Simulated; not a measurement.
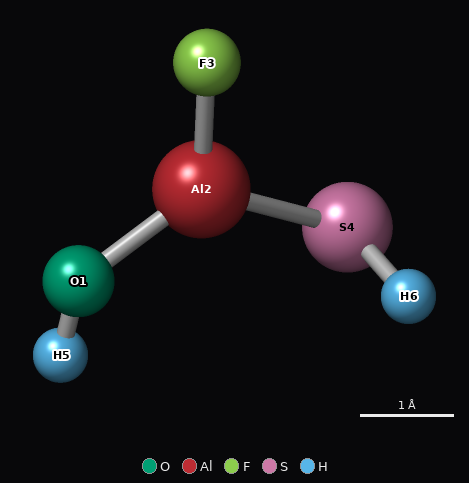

**Figure 1.** The starting structure (ball-and-stick view, seen at a tilt; atoms are numbered from 1 in the order of the input). Sticks mark near contacts.

## AlH2SOF: molecular dynamics (part 1 of 4)

System: AlH2SOF.
Method: RKS PBE0/def2-SVP.

It belongs to a series of runs on one base structure; here: dynamics from the highest image of the converged band. Figures and captions count atoms from 1; the log counts them from 0 in places.

## Input file
```yaml
crystal:
  periodic: [false, false, false]
  atoms:
    - { symbol: O, position_ang: [1.299202, -0.43659, -0.935375] }
    - { symbol: Al, position_ang: [0.108489, -0.484973, 0.261688] }
    - { symbol: F, position_ang: [0.471196, -1.407352, 1.588839] }
    - { symbol: S, position_ang: [-1.80827, 0.563635, 0.153045] }
    - { symbol: H, position_ang: [1.217229, 0.016366, -1.775838] }
    - { symbol: H, position_ang: [-1.245746, 1.685014, 0.661441] }
basis:
  gaussian: { orbitals: def2-SVP }
hamiltonian:
  xc: pbe0
md:
  timestep: 0.5
  n_steps: 200
  ensemble: nve
  temperature: 300.0
  initial_velocities: maxwell_boltzmann
  seed: 9144
```

Launch command:
```bash
dft run input.yaml --threads 1 --pin off --max-ram 2048MiB --backend cpu --events-out ev --progress --plain --runs-dir out
```

## What the program printed
```
Engine: dft, x86_64-unknown-linux-gnu
Functional definition: PBE0
  parameter a = 0.25
  parameter kappa = 0.804
  parameter beta = 0.06672455060314922
  exchange = (1 - a)*pbe_x(kappa = kappa, mu = beta*pi^2/3) + a*exact_x
  correlation = pbe_c(beta = beta)
725 factors; integrals over basis functions are off by at most 3.3e-4 eV
mean field evaluation 1: about -22206.1118 eV, gradient 6.0e1 eV
mean field evaluation 2: about -22192.5357 eV, gradient 1.0e2 eV
mean field evaluation 4: about -22212.3117 eV, gradient 5.2e0 eV
mean field evaluation 8: about -22212.3712 eV, gradient 5.3e-2 eV
mean field -22212.37122129 eV, -816.2895862966 hartree, gradient 1.8e-5 eV, S^2 0.000000; 0 other end points of the search recorded, 0 dependent functions left out
the calculation of the forces begins
reference -22212.37124807 eV, -816.2895872806 hartree; 24, 24 occupied and 50, 50 virtual orbitals, 725 factors
md step     0: t =     0.00 fs  T =   300.0 K  F+E_penalty+E_count = -22212.37122129 eV  E_kin = 0.155112 eV  conserved = -22212.21610929 eV  (25 SCF iters)
these checks for a lower state are left out or cut short: starts, cluster_reference, orbital_swaps, neighbouring_geometries, increment
725 factors; integrals over basis functions are off by at most 3.3e-4 eV
mean field evaluation 16: about -22212.3513 eV, gradient 8.3e-1 eV
mean field -22212.36723166 eV, -816.2894396801 hartree, gradient 8.0e-6 eV, S^2 0.000000; 0 other end points of the search recorded, 0 dependent functions left out
the calculation of the forces begins
reference -22212.36725844 eV, -816.2894406645 hartree; 24, 24 occupied and 50, 50 virtual orbitals, 725 factors
md step     1: t =     0.50 fs  T =   292.5 K  F+E_penalty+E_count = -22212.36723166 eV  E_kin = 0.151214 eV  conserved = -22212.21601758 eV  (30 SCF iters)
[... from here on the SCF iterations and repeated set-up lines of each step are left out, up to the last step ...]
md step     2: t =     1.00 fs  T =   273.1 K  F+E_penalty+E_count = -22212.35694834 eV  E_kin = 0.141200 eV  conserved = -22212.21574826 eV  (30 SCF iters)
md step     3: t =     1.50 fs  T =   249.8 K  F+E_penalty+E_count = -22212.34457212 eV  E_kin = 0.129134 eV  conserved = -22212.21543857 eV  (30 SCF iters)
md step     4: t =     2.00 fs  T =   231.3 K  F+E_penalty+E_count = -22212.33487217 eV  E_kin = 0.119607 eV  conserved = -22212.21526564 eV  (30 SCF iters)
md step     5: t =     2.50 fs  T =   222.8 K  F+E_penalty+E_count = -22212.33052172 eV  E_kin = 0.115205 eV  conserved = -22212.21531625 eV  (23 SCF iters)
md step     6: t =     3.00 fs  T =   222.9 K  F+E_penalty+E_count = -22212.33079422 eV  E_kin = 0.115273 eV  conserved = -22212.21552136 eV  (30 SCF iters)
md step     7: t =     3.50 fs  T =   226.0 K  F+E_penalty+E_count = -22212.33256956 eV  E_kin = 0.116846 eV  conserved = -22212.21572394 eV  (30 SCF iters)
md step     8: t =     4.00 fs  T =   226.0 K  F+E_penalty+E_count = -22212.33267892 eV  E_kin = 0.116873 eV  conserved = -22212.21580555 eV  (30 SCF iters)
md step     9: t =     4.50 fs  T =   220.5 K  F+E_penalty+E_count = -22212.32974256 eV  E_kin = 0.113992 eV  conserved = -22212.21575047 eV  (30 SCF iters)
md step    10: t =     5.00 fs  T =   210.6 K  F+E_penalty+E_count = -22212.32448998 eV  E_kin = 0.108868 eV  conserved = -22212.21562210 eV  (30 SCF iters)
md step    11: t =     5.50 fs  T =   199.9 K  F+E_penalty+E_count = -22212.31884358 eV  E_kin = 0.103339 eV  conserved = -22212.21550424 eV  (30 SCF iters)
md step    12: t =     6.00 fs  T =   191.8 K  F+E_penalty+E_count = -22212.31462731 eV  E_kin = 0.099170 eV  conserved = -22212.21545730 eV  (30 SCF iters)
md step    13: t =     6.50 fs  T =   187.8 K  F+E_penalty+E_count = -22212.31259518 eV  E_kin = 0.097093 eV  conserved = -22212.21550179 eV  (31 SCF iters)
md step    14: t =     7.00 fs  T =   186.6 K  F+E_penalty+E_count = -22212.31208347 eV  E_kin = 0.096466 eV  conserved = -22212.21561791 eV  (30 SCF iters)
md step    15: t =     7.50 fs  T =   184.8 K  F+E_penalty+E_count = -22212.31131880 eV  E_kin = 0.095567 eV  conserved = -22212.21575211 eV  (30 SCF iters)
md step    16: t =     8.00 fs  T =   178.8 K  F+E_penalty+E_count = -22212.30827844 eV  E_kin = 0.092449 eV  conserved = -22212.21582919 eV  (30 SCF iters)
md step    17: t =     8.50 fs  T =   166.5 K  F+E_penalty+E_count = -22212.30187438 eV  E_kin = 0.086094 eV  conserved = -22212.21578056 eV  (26 SCF iters)
md step    18: t =     9.00 fs  T =   149.7 K  F+E_penalty+E_count = -22212.29299582 eV  E_kin = 0.077407 eV  conserved = -22212.21558910 eV  (30 SCF iters)
md step    19: t =     9.50 fs  T =   134.2 K  F+E_penalty+E_count = -22212.28470603 eV  E_kin = 0.069375 eV  conserved = -22212.21533058 eV  (30 SCF iters)
md step    20: t =    10.00 fs  T =   127.4 K  F+E_penalty+E_count = -22212.28101753 eV  E_kin = 0.065859 eV  conserved = -22212.21515849 eV  (23 SCF iters)
md step    21: t =    10.50 fs  T =   134.1 K  F+E_penalty+E_count = -22212.28454941 eV  E_kin = 0.069344 eV  conserved = -22212.21520522 eV  (23 SCF iters)
md step    22: t =    11.00 fs  T =   153.0 K  F+E_penalty+E_count = -22212.29455893 eV  E_kin = 0.079091 eV  conserved = -22212.21546830 eV  (30 SCF iters)
md step    23: t =    11.50 fs  T =   176.4 K  F+E_penalty+E_count = -22212.30699153 eV  E_kin = 0.091191 eV  conserved = -22212.21580021 eV  (30 SCF iters)
md step    24: t =    12.00 fs  T =   194.7 K  F+E_penalty+E_count = -22212.31668557 eV  E_kin = 0.100666 eV  conserved = -22212.21601979 eV  (31 SCF iters)
md step    25: t =    12.50 fs  T =   201.3 K  F+E_penalty+E_count = -22212.32012271 eV  E_kin = 0.104089 eV  conserved = -22212.21603336 eV  (30 SCF iters)
md step    26: t =    13.00 fs  T =   195.5 K  F+E_penalty+E_count = -22212.31692797 eV  E_kin = 0.101062 eV  conserved = -22212.21586605 eV  (30 SCF iters)
md step    27: t =    13.50 fs  T =   181.7 K  F+E_penalty+E_count = -22212.30956727 eV  E_kin = 0.093951 eV  conserved = -22212.21561599 eV  (30 SCF iters)
md step    28: t =    14.00 fs  T =   167.3 K  F+E_penalty+E_count = -22212.30187086 eV  E_kin = 0.086479 eV  conserved = -22212.21539155 eV  (31 SCF iters)
md step    29: t =    14.50 fs  T =   158.7 K  F+E_penalty+E_count = -22212.29733098 eV  E_kin = 0.082059 eV  conserved = -22212.21527167 eV  (24 SCF iters)
md step    30: t =    15.00 fs  T =   159.6 K  F+E_penalty+E_count = -22212.29782911 eV  E_kin = 0.082539 eV  conserved = -22212.21529021 eV  (24 SCF iters)
md step    31: t =    15.50 fs  T =   169.5 K  F+E_penalty+E_count = -22212.30308162 eV  E_kin = 0.087649 eV  conserved = -22212.21543276 eV  (24 SCF iters)
md step    32: t =    16.00 fs  T =   184.2 K  F+E_penalty+E_count = -22212.31087526 eV  E_kin = 0.095236 eV  conserved = -22212.21563901 eV  (30 SCF iters)
md step    33: t =    16.50 fs  T =   197.7 K  F+E_penalty+E_count = -22212.31804044 eV  E_kin = 0.102225 eV  conserved = -22212.21581586 eV  (30 SCF iters)
md step    34: t =    17.00 fs  T =   205.1 K  F+E_penalty+E_count = -22212.32191623 eV  E_kin = 0.106044 eV  conserved = -22212.21587260 eV  (31 SCF iters)
md step    35: t =    17.50 fs  T =   204.9 K  F+E_penalty+E_count = -22212.32172487 eV  E_kin = 0.105948 eV  conserved = -22212.21577722 eV  (30 SCF iters)
md step    36: t =    18.00 fs  T =   200.0 K  F+E_penalty+E_count = -22212.31899889 eV  E_kin = 0.103400 eV  conserved = -22212.21559896 eV  (26 SCF iters)
md step    37: t =    18.50 fs  T =   195.3 K  F+E_penalty+E_count = -22212.31648137 eV  E_kin = 0.101002 eV  conserved = -22212.21547904 eV  (30 SCF iters)
md step    38: t =    19.00 fs  T =   194.3 K  F+E_penalty+E_count = -22212.31600336 eV  E_kin = 0.100483 eV  conserved = -22212.21552057 eV  (30 SCF iters)
md step    39: t =    19.50 fs  T =   195.9 K  F+E_penalty+E_count = -22212.31696056 eV  E_kin = 0.101267 eV  conserved = -22212.21569358 eV  (30 SCF iters)
md step    40: t =    20.00 fs  T =   195.1 K  F+E_penalty+E_count = -22212.31675506 eV  E_kin = 0.100897 eV  conserved = -22212.21585849 eV  (30 SCF iters)
md step    41: t =    20.50 fs  T =   187.5 K  F+E_penalty+E_count = -22212.31285730 eV  E_kin = 0.096970 eV  conserved = -22212.21588694 eV  (30 SCF iters)
md step    42: t =    21.00 fs  T =   172.1 K  F+E_penalty+E_count = -22212.30475469 eV  E_kin = 0.089001 eV  conserved = -22212.21575373 eV  (30 SCF iters)
md step    43: t =    21.50 fs  T =   152.5 K  F+E_penalty+E_count = -22212.29439700 eV  E_kin = 0.078863 eV  conserved = -22212.21553375 eV  (30 SCF iters)
md step    44: t =    22.00 fs  T =   135.0 K  F+E_penalty+E_count = -22212.28511388 eV  E_kin = 0.069776 eV  conserved = -22212.21533790 eV  (30 SCF iters)
md step    45: t =    22.50 fs  T =   125.1 K  F+E_penalty+E_count = -22212.27992231 eV  E_kin = 0.064670 eV  conserved = -22212.21525190 eV  (24 SCF iters)
md step    46: t =    23.00 fs  T =   125.4 K  F+E_penalty+E_count = -22212.28016590 eV  E_kin = 0.064857 eV  conserved = -22212.21530861 eV  (24 SCF iters)
md step    47: t =    23.50 fs  T =   134.4 K  F+E_penalty+E_count = -22212.28496161 eV  E_kin = 0.069474 eV  conserved = -22212.21548784 eV  (24 SCF iters)
md step    48: t =    24.00 fs  T =   146.5 K  F+E_penalty+E_count = -22212.29149754 eV  E_kin = 0.075770 eV  conserved = -22212.21572802 eV  (30 SCF iters)
md step    49: t =    24.50 fs  T =   154.9 K  F+E_penalty+E_count = -22212.29601715 eV  E_kin = 0.080078 eV  conserved = -22212.21593946 eV  (30 SCF iters)
md step    50: t =    25.00 fs  T =   153.2 K  F+E_penalty+E_count = -22212.29525561 eV  E_kin = 0.079230 eV  conserved = -22212.21602596 eV  (30 SCF iters)
md step    51: t =    25.50 fs  T =   139.3 K  F+E_penalty+E_count = -22212.28795228 eV  E_kin = 0.072029 eV  conserved = -22212.21592328 eV  (30 SCF iters)
md step    52: t =    26.00 fs  T =   116.3 K  F+E_penalty+E_count = -22212.27580002 eV  E_kin = 0.060148 eV  conserved = -22212.21565194 eV  (30 SCF iters)
md step    53: t =    26.50 fs  T =    92.3 K  F+E_penalty+E_count = -22212.26305320 eV  E_kin = 0.047714 eV  conserved = -22212.21533962 eV  (30 SCF iters)
md step    54: t =    27.00 fs  T =    76.2 K  F+E_penalty+E_count = -22212.25453582 eV  E_kin = 0.039375 eV  conserved = -22212.21516036 eV  (24 SCF iters)
md step    55: t =    27.50 fs  T =    73.1 K  F+E_penalty+E_count = -22212.25301271 eV  E_kin = 0.037802 eV  conserved = -22212.21521037 eV  (27 SCF iters)
md step    56: t =    28.00 fs  T =    81.8 K  F+E_penalty+E_count = -22212.25775196 eV  E_kin = 0.042320 eV  conserved = -22212.21543233 eV  (23 SCF iters)
md step    57: t =    28.50 fs  T =    96.1 K  F+E_penalty+E_count = -22212.26536219 eV  E_kin = 0.049692 eV  conserved = -22212.21567062 eV  (30 SCF iters)
md step    58: t =    29.00 fs  T =   108.9 K  F+E_penalty+E_count = -22212.27211803 eV  E_kin = 0.056322 eV  conserved = -22212.21579555 eV  (30 SCF iters)
md step    59: t =    29.50 fs  T =   116.4 K  F+E_penalty+E_count = -22212.27596385 eV  E_kin = 0.060187 eV  conserved = -22212.21577656 eV  (30 SCF iters)
md step    60: t =    30.00 fs  T =   118.7 K  F+E_penalty+E_count = -22212.27706281 eV  E_kin = 0.061396 eV  conserved = -22212.21566645 eV  (30 SCF iters)
md step    61: t =    30.50 fs  T =   119.0 K  F+E_penalty+E_count = -22212.27704895 eV  E_kin = 0.061504 eV  conserved = -22212.21554518 eV  (31 SCF iters)
md step    62: t =    31.00 fs  T =   120.5 K  F+E_penalty+E_count = -22212.27779709 eV  E_kin = 0.062322 eV  conserved = -22212.21547557 eV  (30 SCF iters)
md step    63: t =    31.50 fs  T =   125.6 K  F+E_penalty+E_count = -22212.28041275 eV  E_kin = 0.064927 eV  conserved = -22212.21548555 eV  (30 SCF iters)
md step    64: t =    32.00 fs  T =   133.8 K  F+E_penalty+E_count = -22212.28476191 eV  E_kin = 0.069194 eV  conserved = -22212.21556751 eV  (30 SCF iters)
md step    65: t =    32.50 fs  T =   142.9 K  F+E_penalty+E_count = -22212.28958433 eV  E_kin = 0.073902 eV  conserved = -22212.21568238 eV  (30 SCF iters)
md step    66: t =    33.00 fs  T =   149.6 K  F+E_penalty+E_count = -22212.29312370 eV  E_kin = 0.077355 eV  conserved = -22212.21576820 eV  (30 SCF iters)
md step    67: t =    33.50 fs  T =   151.6 K  F+E_penalty+E_count = -22212.29412161 eV  E_kin = 0.078362 eV  conserved = -22212.21575915 eV  (30 SCF iters)
md step    68: t =    34.00 fs  T =   149.3 K  F+E_penalty+E_count = -22212.29283006 eV  E_kin = 0.077205 eV  conserved = -22212.21562536 eV  (30 SCF iters)
md step    69: t =    34.50 fs  T =   147.0 K  F+E_penalty+E_count = -22212.29141210 eV  E_kin = 0.075994 eV  conserved = -22212.21541811 eV  (30 SCF iters)
md step    70: t =    35.00 fs  T =   150.5 K  F+E_penalty+E_count = -22212.29308918 eV  E_kin = 0.077819 eV  conserved = -22212.21526973 eV  (30 SCF iters)
md step    71: t =    35.50 fs  T =   164.0 K  F+E_penalty+E_count = -22212.30011466 eV  E_kin = 0.084805 eV  conserved = -22212.21530932 eV  (30 SCF iters)
md step    72: t =    36.00 fs  T =   186.3 K  F+E_penalty+E_count = -22212.31185463 eV  E_kin = 0.096306 eV  conserved = -22212.21554872 eV  (30 SCF iters)
md step    73: t =    36.50 fs  T =   210.4 K  F+E_penalty+E_count = -22212.32463446 eV  E_kin = 0.108779 eV  conserved = -22212.21585593 eV  (30 SCF iters)
md step    74: t =    37.00 fs  T =   227.6 K  F+E_penalty+E_count = -22212.33371212 eV  E_kin = 0.117657 eV  conserved = -22212.21605538 eV  (26 SCF iters)
md step    75: t =    37.50 fs  T =   231.9 K  F+E_penalty+E_count = -22212.33593555 eV  E_kin = 0.119885 eV  conserved = -22212.21605080 eV  (30 SCF iters)
md step    76: t =    38.00 fs  T =   223.2 K  F+E_penalty+E_count = -22212.33126530 eV  E_kin = 0.115400 eV  conserved = -22212.21586532 eV  (30 SCF iters)
md step    77: t =    38.50 fs  T =   206.8 K  F+E_penalty+E_count = -22212.32249743 eV  E_kin = 0.106899 eV  conserved = -22212.21559840 eV  (30 SCF iters)
md step    78: t =    39.00 fs  T =   190.3 K  F+E_penalty+E_count = -22212.31376462 eV  E_kin = 0.098403 eV  conserved = -22212.21536185 eV  (30 SCF iters)
md step    79: t =    39.50 fs  T =   180.9 K  F+E_penalty+E_count = -22212.30877909 eV  E_kin = 0.093541 eV  conserved = -22212.21523766 eV  (24 SCF iters)
md step    80: t =    40.00 fs  T =   182.3 K  F+E_penalty+E_count = -22212.30950968 eV  E_kin = 0.094249 eV  conserved = -22212.21526111 eV  (24 SCF iters)
md step    81: t =    40.50 fs  T =   193.8 K  F+E_penalty+E_count = -22212.31560340 eV  E_kin = 0.100186 eV  conserved = -22212.21541698 eV  (24 SCF iters)
md step    82: t =    41.00 fs  T =   210.8 K  F+E_penalty+E_count = -22212.32463454 eV  E_kin = 0.108993 eV  conserved = -22212.21564150 eV  (31 SCF iters)
md step    83: t =    41.50 fs  T =   226.9 K  F+E_penalty+E_count = -22212.33313689 eV  E_kin = 0.117302 eV  conserved = -22212.21583499 eV  (30 SCF iters)
md step    84: t =    42.00 fs  T =   236.5 K  F+E_penalty+E_count = -22212.33817589 eV  E_kin = 0.122278 eV  conserved = -22212.21589826 eV  (30 SCF iters)
md step    85: t =    42.50 fs  T =   238.0 K  F+E_penalty+E_count = -22212.33885495 eV  E_kin = 0.123062 eV  conserved = -22212.21579320 eV  (30 SCF iters)
md step    86: t =    43.00 fs  T =   234.5 K  F+E_penalty+E_count = -22212.33683497 eV  E_kin = 0.121245 eV  conserved = -22212.21559017 eV  (31 SCF iters)
md step    87: t =    43.50 fs  T =   231.7 K  F+E_penalty+E_count = -22212.33521375 eV  E_kin = 0.119774 eV  conserved = -22212.21543958 eV  (30 SCF iters)
md step    88: t =    44.00 fs  T =   233.7 K  F+E_penalty+E_count = -22212.33626297 eV  E_kin = 0.120807 eV  conserved = -22212.21545562 eV  (30 SCF iters)
md step    89: t =    44.50 fs  T =   240.1 K  F+E_penalty+E_count = -22212.33974166 eV  E_kin = 0.124128 eV  conserved = -22212.21561320 eV  (30 SCF iters)
md step    90: t =    45.00 fs  T =   246.6 K  F+E_penalty+E_count = -22212.34326203 eV  E_kin = 0.127490 eV  conserved = -22212.21577222 eV  (30 SCF iters)
md step    91: t =    45.50 fs  T =   248.6 K  F+E_penalty+E_count = -22212.34435698 eV  E_kin = 0.128553 eV  conserved = -22212.21580401 eV  (30 SCF iters)
md step    92: t =    46.00 fs  T =   245.1 K  F+E_penalty+E_count = -22212.34243505 eV  E_kin = 0.126749 eV  conserved = -22212.21568561 eV  (26 SCF iters)
md step    93: t =    46.50 fs  T =   239.3 K  F+E_penalty+E_count = -22212.33920436 eV  E_kin = 0.123713 eV  conserved = -22212.21549183 eV  (30 SCF iters)
md step    94: t =    47.00 fs  T =   236.5 K  F+E_penalty+E_count = -22212.33759633 eV  E_kin = 0.122268 eV  conserved = -22212.21532844 eV  (30 SCF iters)
md step    95: t =    47.50 fs  T =   241.5 K  F+E_penalty+E_count = -22212.34014853 eV  E_kin = 0.124876 eV  conserved = -22212.21527301 eV  (30 SCF iters)
md step    96: t =    48.00 fs  T =   256.1 K  F+E_penalty+E_count = -22212.34776260 eV  E_kin = 0.132411 eV  conserved = -22212.21535170 eV  (30 SCF iters)
md step    97: t =    48.50 fs  T =   277.9 K  F+E_penalty+E_count = -22212.35925084 eV  E_kin = 0.143709 eV  conserved = -22212.21554142 eV  (30 SCF iters)
md step    98: t =    49.00 fs  T =   301.5 K  F+E_penalty+E_count = -22212.37168381 eV  E_kin = 0.155905 eV  conserved = -22212.21577911 eV  (31 SCF iters)
md step    99: t =    49.50 fs  T =   319.9 K  F+E_penalty+E_count = -22212.38139855 eV  E_kin = 0.165424 eV  conserved = -22212.21597421 eV  (30 SCF iters)
md step   100: t =    50.00 fs  T =   327.7 K  F+E_penalty+E_count = -22212.38545426 eV  E_kin = 0.169425 eV  conserved = -22212.21602965 eV  (30 SCF iters)
md step   101: t =    50.50 fs  T =   323.5 K  F+E_penalty+E_count = -22212.38313803 eV  E_kin = 0.167249 eV  conserved = -22212.21588878 eV  (30 SCF iters)
md step   102: t =    51.00 fs  T =   311.7 K  F+E_penalty+E_count = -22212.37677820 eV  E_kin = 0.161186 eV  conserved = -22212.21559221 eV  (30 SCF iters)
md step   103: t =    51.50 fs  T =   301.2 K  F+E_penalty+E_count = -22212.37103933 eV  E_kin = 0.155749 eV  conserved = -22212.21529062 eV  (30 SCF iters)
md step   104: t =    52.00 fs  T =   300.6 K  F+E_penalty+E_count = -22212.37059285 eV  E_kin = 0.155431 eV  conserved = -22212.21516171 eV  (30 SCF iters)
md step   105: t =    52.50 fs  T =   313.7 K  F+E_penalty+E_count = -22212.37744892 eV  E_kin = 0.162174 eV  conserved = -22212.21527463 eV  (30 SCF iters)
md step   106: t =    53.00 fs  T =   337.3 K  F+E_penalty+E_count = -22212.38992203 eV  E_kin = 0.174387 eV  conserved = -22212.21553482 eV  (30 SCF iters)
md step   107: t =    53.50 fs  T =   364.1 K  F+E_penalty+E_count = -22212.40402005 eV  E_kin = 0.188250 eV  conserved = -22212.21577042 eV  (30 SCF iters)
```

Cost: the PBE0/def2-SVP dynamics run behind this (6 atoms in its input) took 4.3 min of wall time on one thread of Intel Xeon 6975P-C (Granite Rapids), with a peak memory of 0.15 GiB. The host was shared with other jobs. The program was a development build.
